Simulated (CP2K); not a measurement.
**SiH2O (oxosilane) at PBE/TZV2P-MOLOPT-PBE-GTH (core potential)**

What is the vertical ionisation energy of SiH2O (oxosilane) at PBE/TZV2P-MOLOPT-PBE-GTH (core potential)? 

Program for the calculation: CP2K 2026.2.

## (1) The system as given

SiH2O has 4 atoms, charge 0, and is taken as a singlet. SMILES: `O=[SiH2]`. Geometry: relaxed at PBE0-D4/def2-TZVP.

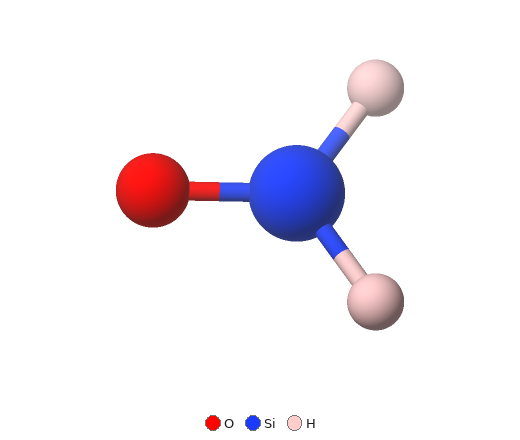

Viewed from a chosen angle; oxygen red, silicon blue, hydrogen pink.

## (2) A single-point energy at PBE/TZV2P-MOLOPT-PBE-GTH (core potential)

Input file molecule.xyz:

```xyz
4

O     -0.283200     0.413500     1.469500
Si    -0.006700     0.009800     0.034900
H      0.439900    -1.346000    -0.376200
H     -0.150000     0.922700    -1.128300
```

Input file gas.inp:

```
&GLOBAL
  PROJECT_NAME gas
  RUN_TYPE ENERGY
  PRINT_LEVEL MEDIUM
&END

&FORCE_EVAL
  METHOD QS
  &DFT
    BASIS_SET_FILE_NAME BASIS_MOLOPT_UZH
    POTENTIAL_FILE_NAME POTENTIAL_UZH
    # Quickstep
    &QS
      METHOD GPW
      EPS_DEFAULT 1.0E-10
    &END
    # real-space grids
    &MGRID
      CUTOFF 400
      REL_CUTOFF 50
      NGRIDS 4
    &END
    # isolated system
    &POISSON
      PERIODIC NONE
      POISSON_SOLVER MULTIPOLE
    &END
    # SCF settings
    &SCF
      SCF_GUESS ATOMIC
      EPS_SCF 1.0E-06
      MAX_SCF 150
      ADDED_MOS 10
      &DIAGONALIZATION
        ALGORITHM STANDARD
      &END
      &MIXING
        METHOD BROYDEN_MIXING
        ALPHA 0.3
        NBUFFER 8
      &END
    &END
    &XC
      &XC_FUNCTIONAL PBE
      &END
    &END
    # extra output
    &PRINT
      &MOMENTS
        PERIODIC F
        REFERENCE COM
        MAX_MOMENT 1
      &END
      &MO ON
        ENERGIES T
        OCCUPATION_NUMBERS T
        NDIGITS 6
        &EACH
          QS_SCF 0
        &END
        ADD_LAST NUMERIC
      &END
      &HIRSHFELD OFF
      &END
    &END
  &END
  &SUBSYS
    # box in angstrom
    &CELL
      ABC 7.7 9.3 9.6
      PERIODIC NONE
    &END
    &TOPOLOGY
      COORD_FILE_NAME molecule.xyz
      COORD_FILE_FORMAT XYZ
      &CENTER_COORDINATES
      &END
    &END
    &KIND O
      BASIS_SET TZV2P-MOLOPT-PBE-GTH-q6
      POTENTIAL GTH-PBE-q6
    &END
    &KIND Si
      BASIS_SET TZV2P-MOLOPT-PBE-GTH-q4
      POTENTIAL GTH-PBE-q4
    &END
    &KIND H
      BASIS_SET TZV2P-MOLOPT-PBE-GTH-q1
      POTENTIAL GTH-PBE-q1
    &END
  &END
&END
```

On the command line:

```
OMP_NUM_THREADS=1 cp2k.psmp gas.inp > gas.out
```

Output:

```text
CP2K| version string:                                       CP2K version 2026.2
[...]
 GLOBAL| Method name                                                        CP2K
[...]
 GLOBAL| Run type                                                         ENERGY
[...]
 DFT| Spin restricted Kohn-Sham (RKS) calculation                            RKS
 DFT| Multiplicity                                                             1
[...]
 DFT| Charge                                                                   0
[...]
 FUNCTIONAL| PBE:
 QS| Method:                                                                 GPW
[...]
 QS| Density cutoff [a.u.]:                                                200.0
[...]
 QS| Relative density cutoff [a.u.]:                                        25.0
[...]
                             - Atoms:                                          4
[...]
                             - Spherical basis functions:                     86
[...]
 Number of electrons:                                                         12
[...]
     1 NoMix/Diag. 0.30E+00    0.7     0.73061697       -20.8202735370 -2.08E+01
[...]
    21 Broy./Diag. 0.30E+00    0.9     0.00000055       -21.1072369227 -4.17E-07
  *** SCF run converged in    21 steps ***
[...]
  Overlap energy of the core charge distribution:               0.00000012427287
  Self energy of the core charge distribution:                -54.61267121204810
  Core Hamiltonian energy:                                     14.96153408384759
  Hartree energy:                                              23.91408519083179
  Exchange-correlation energy:                                 -5.37018510959902
  Total energy:                                               -21.10723692269486
[...]
                     Mulliken Population Analysis
 #  Atom  Element  Kind  Atomic population                           Net charge
       1     O        1          6.563342                             -0.563342
       2     Si       2          3.285559                              0.714441
       3     H        3          1.075268                             -0.075268
       4     H        3          1.075830                             -0.075830
 # Total charge                             12.000000                 -0.000000
[...]
  Dipole moment [Debye]
    X=  0.6551081E+00 Y= -0.9416589E+00 Z= -0.3322370E+01  Total=      3.5148299
 ENERGY| Total FORCE_EVAL ( QS ) energy [hartree]            -21.107236922694863
[...]
```

It took 18 s on 1 thread of Arm Neoverse V2, shared host; peak memory 1 GiB.

## (3) The doublet cation at the same level

molecule.xyz is that of step 2.

Input file mol.inp:

```
&global
  project mol
  run_type ENERGY
  print_level MEDIUM
&end global

&force_eval
  method Quickstep
  &dft
    basis_set_file_name BASIS_MOLOPT_UZH
    potential_file_name POTENTIAL_UZH
    charge 1
    multiplicity 2
    spin_polarized T
    &qs
      method GPW
      eps_default 1.0E-10
    &end qs
    &mgrid
      cutoff 400
      rel_cutoff 50
      ngrids 4
    &end mgrid
    &poisson
      periodic NONE
      poisson_solver MULTIPOLE
    &end poisson
    &scf
      scf_guess ATOMIC
      eps_scf 1.0E-05
      max_scf 40
      &ot ON
        minimizer DIIS
        preconditioner FULL_ALL
      &end ot
      &outer_scf
        eps_scf 1.0E-05
        max_scf 2
      &end outer_scf
    &end scf
    &xc
      &xc_functional PBE
      &end xc_functional
    &end xc
    &print
      &moments
        periodic F
        reference COM
        max_moment 1
      &end moments
      &mo_cubes
        nlumo 2
        nhomo -1
        write_cube F
      &end mo_cubes
      &hirshfeld OFF
      &end hirshfeld
    &end print
  &end dft
  &subsys
    &cell
      abc [angstrom] 7.7 9.3 9.6
      periodic NONE
    &end cell
    &topology
      coord_file_name molecule.xyz
      coord_file_format XYZ
      &center_coordinates
      &end center_coordinates
    &end topology
    &kind O
      basis_set TZV2P-MOLOPT-PBE-GTH-q6
      potential GTH-PBE-q6
    &end kind
    &kind Si
      basis_set TZV2P-MOLOPT-PBE-GTH-q4
      potential GTH-PBE-q4
    &end kind
    &kind H
      basis_set TZV2P-MOLOPT-PBE-GTH-q1
      potential GTH-PBE-q1
    &end kind
  &end subsys
&end force_eval
```

On the command line:

```
OMP_NUM_THREADS=1 cp2k.psmp -i mol.inp -o mol.out
```

Output:

```text
CP2K| version string:                                       CP2K version 2026.2
[...]
 GLOBAL| Method name                                                        CP2K
[...]
 GLOBAL| Run type                                                         ENERGY
[...]
 DFT| Spin unrestricted (spin-polarized) Kohn-Sham calculation               UKS
 DFT| Multiplicity                                                             2
[...]
 DFT| Charge                                                                   1
[...]
 FUNCTIONAL| PBE:
 QS| Method:                                                                 GPW
[...]
 QS| Density cutoff [a.u.]:                                                200.0
[...]
 QS| Relative density cutoff [a.u.]:                                        25.0
[...]
                             - Atoms:                                          4
[...]
                             - Spherical basis functions:                     86
[...]
 Number of electrons:                                                          6
[...]
     1 OT DIIS     0.15E+00    1.2     0.07781033       -19.5137473350 -1.95E+01
[...]
     8 OT DIIS     0.15E+00    1.2     0.00000452       -20.7157434408 -3.09E-08
  *** SCF run converged in     8 steps ***
[...]
  Overlap energy of the core charge distribution:               0.00000012427287
  Self energy of the core charge distribution:                -54.61267121204810
  Core Hamiltonian energy:                                     14.66489711258213
  Hartree energy:                                              24.29293001438952
  Exchange-correlation energy:                                 -5.06089947997526
  Total energy:                                               -20.71574344077885
[...]
                     Mulliken Population Analysis
 #  Atom  Element  Kind  Atomic population (alpha,beta) Net charge  Spin moment
       1     O        1         3.450998     2.673094    -0.124092     0.777905
       2     Si       2         1.519636     1.512837     0.967527     0.006798
       3     H        3         0.514708     0.406946     0.078345     0.107762
       4     H        3         0.514657     0.407123     0.078220     0.107535
 # Total charge and spin        6.000000     5.000000     1.000000     1.000000
[...]
  Dipole moment [Debye]
    X=  0.7211495E+00 Y= -0.1046780E+01 Z= -0.3700784E+01  Total=      3.9130051
[...]
 WARNING : did not converge in ot_eigensolver
 number of iterations          299  exceeded maximum
 current gradient / target gradient   4.6025790178767654E-005  /    1.0000000000000001E-005
[...]
 HOMO - LUMO gap [eV] :    1.876937
 ENERGY| Total FORCE_EVAL ( QS ) energy [hartree]            -20.715743440778851
[...]
```

Run time: 62 s. Hardware: 1 thread of Arm Neoverse V2, shared host; peak memory 0.77 GiB.

## (4) Outcome

Level: PBE/TZV2P-MOLOPT-PBE-GTH (core potential).

| quantity | value |
| --- | --- |
| singlet SiH2O: total energy | -21.10724 Eh |
| singlet SiH2O: dipole moment | 3.51 D |
| singlet SiH2O: HOMO energy | -6.75 eV |
| singlet SiH2O: LUMO energy | -3.10 eV |
| singlet SiH2O: HOMO–LUMO gap | 3.65 eV |
| doublet cation: total energy | -20.71574 Eh |
| doublet cation: HOMO energy (highest over α and β) | -16.35 eV |
| doublet cation: LUMO energy (lowest over α and β) | -14.47 eV |
| doublet cation: ⟨S²⟩ | 0.757 |
| vertical ionisation energy (to the doublet cation) | 10.653 eV |

In words: The vertical ionisation energy comes to 10.65 eV (246 kcal/mol). The negative HOMO energy of the first species, 6.75 eV, lies 3.90 eV below that difference.
